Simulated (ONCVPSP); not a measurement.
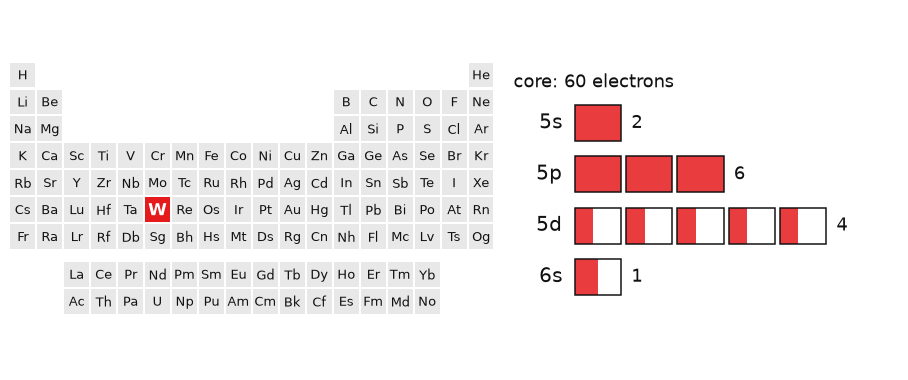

**Figure 1.** Left, the place of tungsten in the periodic table; right, the valence shells of the reference configuration: a box for each of the 2l + 1 orbitals, shaded by the share of the shell that is filled, with the electron count at the right.

# Run report: W, pseudopotential generation

System: tungsten (W, Z = 74), core [Kr] 4d10 4f14, reference valence 5s2 5p6 5d4 6s1 (an ion of charge +1), valence charge 14.
Method: ONCV potential, PBE, scalar-relativistic, made with ONCVPSP 4.0.1.

### Input
```
# ATOM AND REFERENCE CONFIGURATION
# atsym  z   nc   nv     iexc    psfile
  W 74.00   10    4        4      upf
#
#   n    l    f
    1    0    2.00
    2    0    2.00
    2    1    6.00
    3    0    2.00
    3    1    6.00
    3    2   10.00
    4    0    2.00
    4    1    6.00
    4    2   10.00
    4    3   14.00
    5    0    2.00
    5    1    6.00
    5    2    4.00
    6    0    1.00
#
# PSEUDOPOTENTIAL AND OPTIMIZATION
# lmax
    2
#
#   l,   rc,      ep,       ncon, nbas, qcut
    0    0.45    0.00    4    8   32.30
    1    1.70    0.00    4    7    9.40
    2    1.90    0.00    4    7    5.80
#
# LOCAL POTENTIAL
# lloc, lpopt,  rc(5),   dvloc0
    4    5    0.45   -1.00
#
# VANDERBILT-KLEINMAN-BYLANDER PROJECTORs
# l, nproj, debl
    0    2    1.70
    1    2    2.70
    2    1    1.10
#
# MODEL CORE CHARGE
# icmod, fcfact, rcfact
    3    4.25    1.50
#
# LOG DERIVATIVE ANALYSIS
# epsh1, epsh2, depsh
   -5.00    5.00    0.04
#
# OUTPUT GRID
# rlmax, drl
    6.00    0.01
#
# TEST CONFIGURATIONS
# ncnf
    4
# nvcnf
#   n    l    f
    4
    5    0    2.00
    5    1    6.00
    5    2    4.00
    6    0    2.00
#
    4
    5    0    2.00
    5    1    6.00
    5    2    4.00
    6    0    0.00
#
    4
    5    0    2.00
    5    1    6.00
    5    2    3.00
    6    0    0.00
#
    4
    5    0    2.00
    5    1    6.00
    5    2    3.00
    6    0    2.00
#
```

Hardware: 1 CPU thread, shared host.

Run as:
```bash
oncvpsp.x < W.dat > W.out
```

### Log (extracts)
```
ONCVPSP  (Optimized Norm-Conservinng Vanderbilt PSeudopotential)
scalar-relativistic version 4.0.1

#   n    l    f        energy (Ha)
    1    0    2.00    -2.5542934E+03
    2    0    2.00    -4.4108744E+02
    2    1    6.00    -3.8574369E+02
    3    0    2.00    -1.0179738E+02
    3    1    6.00    -8.5410919E+01
    3    2   10.00    -6.6577393E+01
    4    0    2.00    -2.1219298E+01
    4    1    6.00    -1.5845317E+01
    4    2   10.00    -9.0372292E+00
    4    3   14.00    -1.4953418E+00
    5    0    2.00    -3.1811419E+00
    5    1    6.00    -1.8637953E+00
    5    2    4.00    -4.3098130E-01
    6    0    1.00    -4.4766545E-01

Reference configufation results
  iterations    29
  all-electron total energy (Ha)   -1.61421869D+04

Begin loop to  construct optimized pseudo wave functions
and semi-local pseudopoentials for all angular momenta

Calculating optimized projector #   1

 for l=   0

    Fraction of norm inside rc  0.070714
    Optimizing pswf for qcut=  32.32 a_B^-1,  ecut= 522.31 Ha
    Residual kinetic energy error=  6.86D-08 Ha
 ERROR pspot:  first pseudo wave function has node,          program will stop
 ERROR pspot: try changing psp parameters for this l
```

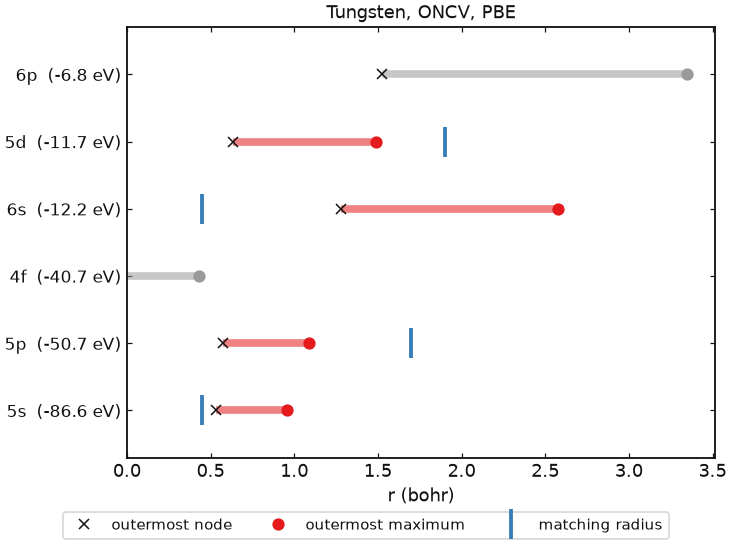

**Figure 2.** Outer shells of the all-electron reference atom: each bar runs from the outermost node (or the nucleus) to the outermost maximum of u(r); the tick is the radius chosen for the pseudo-wave. Shells without a tick have no pseudo-wave of their own. Levels, nodes and maxima are from ld1.x, scalar-relativistic.

- Radii against the shells: 5s: 0.45 bohr, inside the outermost node; 5p: 1.70 bohr, outside the maximum; 6s: 0.45 bohr, inside the outermost node; 5d: 1.90 bohr, outside the maximum.

### Outcome

- outcome: ended with an error

### What went wrong

The generator stopped with the message “ERROR pspot: first pseudo wave function has node, program will stop”. In words: the optimised pseudo-wave of the first projector has a node, so the radial equation cannot be inverted for a potential. The 5s radius (0.450 bohr) lies inside the outermost all-electron node (0.531 bohr). It was at work on the s channel when it stopped.

The ONCVPSP run behind this lasted 0.43 s of wall time on one thread (processor not recorded).
